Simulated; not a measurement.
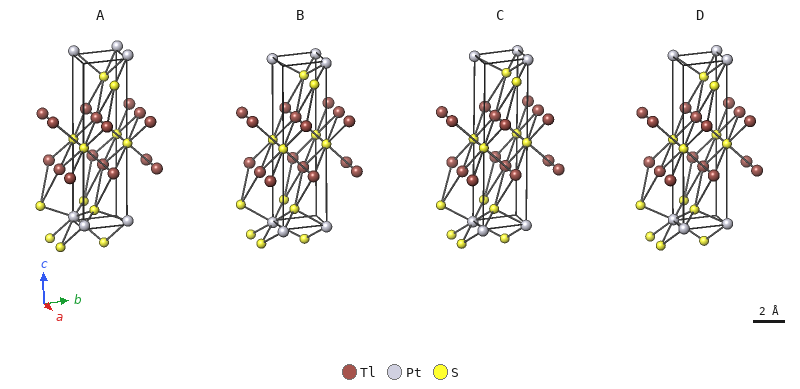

4 geometries from one relaxation of a crystal of Tl2PtS3 (built on the K2NaCl3-164 type type), in shuffled order. A ball-and-stick model of the cell of the calculation, reduced to other axes, seen slightly off an axis. Lengths and directions refer to the drawn axes.

Case: shaken.

Computed with DFT, PBEsol, plane waves, PAW. (plane-wave cutoff 420 eV; k-point mesh 6 × 6 × 2; occupations fermi dirac; smearing width 0.05 eV; no spin polarisation; cell and atoms relaxed; force threshold 0.01 eV/Å; at most 120 steps)

Put them in the order of the run, from the start to the converged end.

A, D, B, C. They are steps 0, 1, 2, 7, at +271 meV per atom, +82.9 meV per atom, +9.2 meV per atom relative to the last. The Pt atom moves most relative to the cell: 0.34 Å along [−1 −1 −2]. By element the largest moves are Pt 0.34 Å, S 0.29 Å, Tl 0.21 Å. Cell: a 3.701 → 3.713 Å (+0.3 %), b 3.715 → 3.712 Å (−0.1 %), c 11.035 → 11.017 Å (−0.2 %), α 91.0° → 90.0°, γ 119.0° → 120.0°. Volume −0.9 %. Some distances before and after: Pt–S 2.898 → 2.429 Å, S–Tl 3.022 → 3.318 Å, Pt–S 2.710 → 2.428 Å, Pt–S 2.216 → 2.428 Å. Among the angles between lasting bonds that change: S–Pt–S 157.8° → 180.0°, S–Pt–S 158.7° → 180.0°, S–Pt–S 162.1° → 180.0°. The space group (tolerance 0.01 Å) goes from P1 (No. 1) to P-3m1 (No. 164). After 6 accepted moves (7 points after the start) the energy has fallen by 271 meV per atom. Largest force component: 4 eV/Å at the start, 0.006 eV/Å at the end. The pressure goes from 1.91 to −0.03 GPa. The SCF was repeated once at an unchanged geometry on a basis and grid sized afresh for the cell, which shifted the energy by less than 0.05 meV per atom at most. Cost: 56 s on 2 threads of Arm Neoverse V2 (shared host), peak memory 0.47 GiB.

Limits of the set-up: without a dispersion correction the spacing of layers or molecules that only dispersion holds together is unreliable.
